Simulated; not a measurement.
# Stack of 1T-CaCl2 under WGe2As4, shifted by two thirds of the diagonal in a perpendicular field, part 4 of 4

What dipole does a perpendicular field induce in the stack of 1T-CaCl2 under WGe2As4, shifted by two thirds of the diagonal, and does the gap follow? A positive field points along +c.

Plane-wave DFT, PBE-D3(BJ), built-in PAW.

So far. Step 11 (Relaxing in the field, field -0.1 V/Å): The dipole is -0.120 e·Å, -0.110 e·Å from its value without field, and the gap on the mesh 0.420 eV. Step 12 (Response, atoms relaxed): The induced dipole is that of a conductor 16.71 Å thick.

### Step 13. Varying the input: crystal.symmetry = {"detect": false} (continued)

The electronic bands at the labelled points (eV, zero at the Fermi level of the run, which the smearing sets inside the gap):

| point | band 60 | band 61 | band 62 | band 63 | band 64 | band 65 | band 66 | band 67 |
| --- | --- | --- | --- | --- | --- | --- | --- | --- |
| Γ | -0.69 | -0.61 | -0.61 | -0.23 | 1.51 | 1.56 | 2.44 | 2.53 |
| M | -2.28 | -2.08 | -1.38 | -1.26 | 0.88 | 1.08 | 1.11 | 1.22 |
| K | -2.79 | -1.99 | -1.26 | -0.37 | 0.20 | 0.56 | 1.61 | 1.79 |
| Γ | -0.69 | -0.61 | -0.61 | -0.23 | 1.51 | 1.56 | 2.44 | 2.53 |

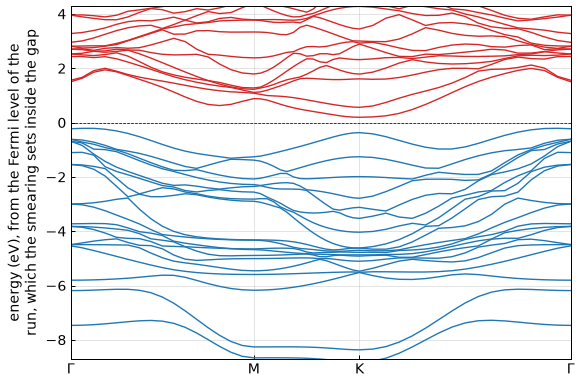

Electronic bands along the path; lines of filled and empty bands in two colours.

| quantity | this run | earlier run | difference |
| --- | --- | --- | --- |
| dipole along the normal (e·Å) | 0.04299 | 0.04299 | -2.0e-7 |
| gap along the path (eV) | 0.4062 | 0.4062 | 0 |
| smallest direct gap along the path (eV) | 0.5664 | 0.5664 | 0 |

Nothing in the table moves by 0.01 in its unit (for the dipole 0.5 % and 5e-5 e·Å).

### Step 14. Varying the input

Another changed input: it repeats the earlier run at 0.05 V/Å with basis.ecutwfc to 400 eV, scf.occupations.width from 0.05 removed and scf.occupations.method from fermi_dirac to tetrahedron.

Input file input.yaml:

```yaml
crystal:
  lattice:
    - [3.703173957, 0.0, 0.0]
    - [-1.8515869785, 3.2070427214, 0.0]
    - [0.0, 0.0, 34.4000600768]
  atoms:
    - { symbol: Cl, position: [0.6666666667, 0.3333333333, 0.2616274501] }
    - { symbol: Ca, position: [0.0, 0.0, 0.3080224595] }
    - { symbol: Cl, position: [0.3333333333, 0.6666666667, 0.3542493016] }
    - { symbol: As, position: [0.6666666667, 0.3333333333, 0.4453208328] }
    - { symbol: Ge, position: [0.0, 0.0, 0.4790257741] }
    - { symbol: As, position: [0.0, 0.0, 0.5497845828] }
    - { symbol: W, position: [0.6666666667, 0.3333333333, 0.5917722762] }
    - { symbol: As, position: [0.0, 0.0, 0.6337640487] }
    - { symbol: Ge, position: [0.0, 0.0, 0.7045619851] }
    - { symbol: As, position: [0.6666666667, 0.3333333333, 0.7383725499] }
kpoints:
  mp_grid: { grid: [12, 12, 1] }
  band_path:
    path: [[0, 0, 0], [0.5, 0, 0], [0.33333333, 0.33333333, 0], [0, 0, 0]]
    npoints: 16
hamiltonian:
  xc: pbe
  dispersion: d3bj
scf:
  occupations: { method: tetrahedron }
  convergence: { dr2_threshold: 1.0e-10 }
efield:
  axis: 3
  dipole_correction: true
  ramp_position: 0.97
  ramp_width: 0.06
  amplitude: 0.05
output:
  write_potential: true
  write_density: true
  volumetric_format: npy
basis:
  ecutwfc: "400 eV"
```

Run with:

```bash
dft run input.yaml --threads 4 --pin off --max-ram 12288MiB --backend cpu --events-out ev --progress --plain --runs-dir out
```

Numbers of over 12 decimals in the logs are rounded to 6 here.

What it wrote:

```text
Warning: basis.ecutwfc = 400 eV is below the records' recommended 420 eV, and the density's cutoff is lower with it unless basis.ecutrho_ratio is high enough to keep the records' density cutoff: compare with a run at a higher cutoff
[...]
Crystal: 10 atoms, lattice volume = 408.543 Å³
Basis set: ecut = 400 eV, 7325 PW (Γ)
Bands: 76, of which v1, the nominal top of the filled ones, is band 63 counted from 1 (62 counted from 0)
Symmetry: 6 space group operations
[...]
k-points: 19 of 144 (time reversal used)
[...]
SCF iter  16: F=-42384.954938 eV  HF=-42384.954938 eV  |F-HF|=1.24e-10  |Δ(HF+E_count)|=  2.04e-10  Δρ=9.31e-8  dr2=2.82e-11  ethr=1.00e-12  p=0.043 e·Å  D=1.90e-2 V/Å  ΔV_dip=-0.66 eV  dr2_dipole=4.51e-13  V_vac-E_F(+/−)=5.16/4.23 eV  ⟨swp⟩=12.8  Hψ=4671  notcnv=0
SCF 1 converged in 16 iterations: F = -42384.954938 eV  dr2 = 2.82e-11
[...]
SCF converged after 16 iterations
Stability not checked: this state was not tested for a lower state beside it, because cold or Methfessel-Paxton smearing, or corrected tetrahedra, fill the levels in a way that the test cannot read (fill_not_monotonic; see scf.lower_state_search)
Free energy (F): -42384.954938 eV
[...]
Internal energy: -42384.954938 eV  (E = F + TS)
E sigma→0 (E₀):  -42384.954938 eV
Fermi energy:    2.859655 eV
Dipole field:    D = 0.019046 V/Å  (p = 0.043002 e·Å, saw-weighted, corrected)
Work function:   not extracted (applied field tilts the vacuum); planar V_es + V_field profile in the machine report
[...]
--- Band table (eV; the first three rows and the last of 19) ---
  k-point 0: bands = [... 59 lower, 2.3968, 2.4718, 2.4718, 2.8597, 4.5909, 4.6448, 5.5206, 5.6135, ... 9 higher]
  k-point 1: bands = [... 59 lower, 2.0890, 2.2099, 2.2904, 2.8552, 5.0214, 5.0909, 5.5006, 5.5624, ... 9 higher]
  k-point 2: bands = [... 59 lower, 1.7937, 1.8846, 2.0092, 2.6482, 4.7734, 4.8206, 5.2709, 5.4698, ... 9 higher]
  k-point 18: bands = [... 59 lower, 0.2982, 1.0959, 1.8272, 2.7147, 3.2811, 3.6484, 4.6955, 4.8716, ... 9 higher]
```

Wall time 27 s (4 threads of Intel Xeon Platinum 8375C at 2.90GHz (Ice Lake), shared host); peak memory 1.4 GiB.

Numbers from this step:

```
gap on the k-mesh                 : 0.4215 eV
dipole along the normal           : 0.04300 e·Å
gap along the path                : 0.4058 eV
gap, the smaller of path and mesh : 0.4058 eV
```

Electronic bands along the path, in eV, zero at the Fermi level:

| point | band 60 | band 61 | band 62 | band 63 | band 64 | band 65 | band 66 | band 67 |
| --- | --- | --- | --- | --- | --- | --- | --- | --- |
| Γ | -0.46 | -0.39 | -0.39 | 0.00 | 1.73 | 1.79 | 2.66 | 2.75 |
| M | -2.06 | -1.85 | -1.16 | -1.03 | 1.11 | 1.31 | 1.34 | 1.45 |
| K | -2.56 | -1.76 | -1.03 | -0.14 | 0.42 | 0.79 | 1.84 | 2.01 |
| Γ | -0.46 | -0.39 | -0.39 | 0.00 | 1.73 | 1.79 | 2.66 | 2.75 |

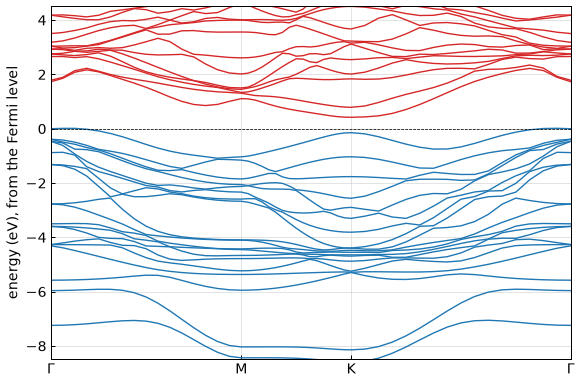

Electronic bands along the path; lines of filled and empty bands in two colours.

| quantity | this run | earlier run | difference |
| --- | --- | --- | --- |
| dipole along the normal (e·Å) | 0.04300 | 0.04299 | 6.8e-6 |
| gap along the path (eV) | 0.4058 | 0.4062 | -4.1e-4 |
| smallest direct gap along the path (eV) | 0.5664 | 0.5664 | 8.2e-5 |

Nothing in the table moves by 0.01 in its unit (for the dipole 0.5 % and 5e-5 e·Å).

### Step 15. Summary of results

* gap without field: 0.406 eV
* ionisation energy, upper face: 4.83 eV
* electron affinity, upper face: 4.43 eV
* step between the vacuum levels: 0.155 eV
* equivalent conductor thickness, atoms held: 16.2 Å
* equivalent conductor thickness, atoms relaxed: 16.7 Å

The induced dipole equals that of a perfect conductor 16.20 Å thick, while the outer atoms lie 16.40 Å apart; an out-of-plane ε follows only once a thickness t is chosen, by 1 − 1/ε = 16.20 Å / t. The two faces differ: the vacuum level above lies 0.15 eV higher than the one below. The gap stays within 0.01 eV of 0.41 eV over the fields run, up to 0.3 V/Å in size. Letting the atoms follow the field adds 0.50 Å to the equivalent conductor thickness: the ionic part of the response. Semilocal functionals give gaps that are too small, and excitons are not included. Spin-orbit coupling is left out, which matters for the bands of elements this heavy. The outer anions sit over the metal atoms, one of several polytypes of such layers and not the lowest for every compound.

[Logs are printed without paths, hosts, clocks, repeated set-up lines and the standing remarks that a program may print on its own settings, such as how far it seeks lower states.]

[Hosts, paths, dates, database ids (printed as entryN), source tags and the programs' standing remarks are cut or masked in the printed files.]

[Maps of the electrostatic potential energy from the program leave out the sawtooth potential of an applied field or a dipole correction, so their vacuum need not be flat; planar profiles and work functions include it.]
